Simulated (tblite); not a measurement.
**C$_{4}$H$_{4}$F$_{3}$S: frequency calculation**

System: C$_{4}$H$_{4}$F$_{3}$S, multiplicity 2.
Method: GFN2-xTB harmonic vibrations, gas phase (tblite 0.8.0).

It belongs to a series of runs on one base structure; here: H removed from sp2 C.

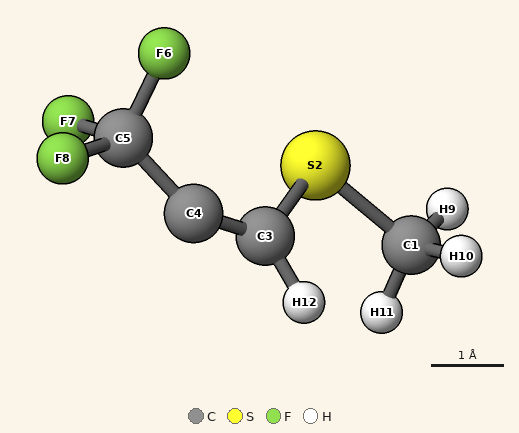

Figure 1. The input geometry (ball-and-stick view, seen at a tilt; atoms are numbered from 1 in the order of the input).

Input file
```
{"job": {"kind": "ir", "xc": "GFN2-xTB", "basis": "xTB"}, "charge": 0, "multiplicity": 2}
C     -2.546214    -0.492366     0.399055
S     -0.903588    -0.228396     1.130081
C      0.051101     0.046946    -0.372029
C      1.311224     0.290110    -0.446873
C      2.502898     0.463801     0.375138
F      2.386181     1.485983     1.249426
F      2.789385    -0.631130     1.111223
F      3.602691     0.721022    -0.352617
H     -3.218638    -0.671981     1.232048
H     -2.860467     0.396945    -0.139115
H     -2.528166    -1.361878    -0.251325
H     -0.585209    -0.019742    -1.240390
```

The first line tells a small driver script what to run in tblite; the rest is the geometry in Å.

Run on 1 CPU thread, shared host.

Launch command:
```bash
OMP_NUM_THREADS=1 python <driver script> task.json out
```

The program's output
```
mode    cm-1     km/mol
  1       5.3      1.27
  2      36.2      1.04
  3      59.2      0.18
  4     145.2      0.13
  5     162.7      2.87
  6     203.7      3.15
  7     258.3      0.11
  8     369.2      0.05
  9     434.7      3.32
 10     506.7     10.77
 11     508.0     29.26
 12     575.9      3.88
 13     620.7     48.94
 14     725.6     15.25
 15     731.4      4.20
 16     786.1     24.55
 17     938.4      9.47
 18     941.3      0.59
 19     993.3    324.98
 20    1009.0    303.89
 21    1103.5    180.64
 22    1147.4    203.45
 23    1313.5      0.08
 24    1437.3     10.27
 25    1443.1     10.17
 26    1760.4     98.80
 27    3030.2      1.98
 28    3039.6      4.84
 29    3050.1      1.61
 30    3060.4      0.90
```

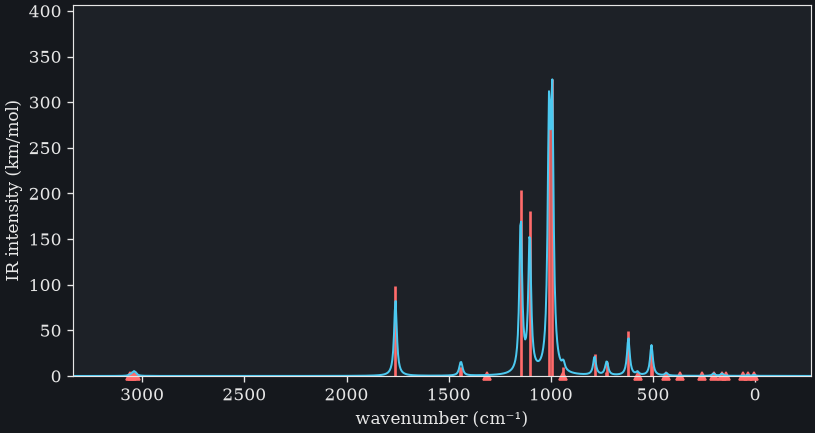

Figure 2. Harmonic infrared spectrum, unscaled: sticks (degenerate modes added up, dark ones marked on the axis) with a Lorentzian envelope of 16 cm⁻¹ full width, scaled to the tallest stick. 30 modes from 5 to 3060 cm⁻¹, none imaginary. The strongest line is at 993 cm⁻¹ (325 km/mol).

Summary

| quantity | value |
| --- | --- |
| outcome | converged |
| total energy | −759.9560 eV |
| zero-point energy | 43.4530 kcal/mol |
| peak memory | 0.18 GiB |

Cost: the GFN2-xTB harmonic vibrations run behind this (12 atoms in its input) took 0.33 s of wall time on one thread of Arm Neoverse V1. The machine was shared with other jobs.
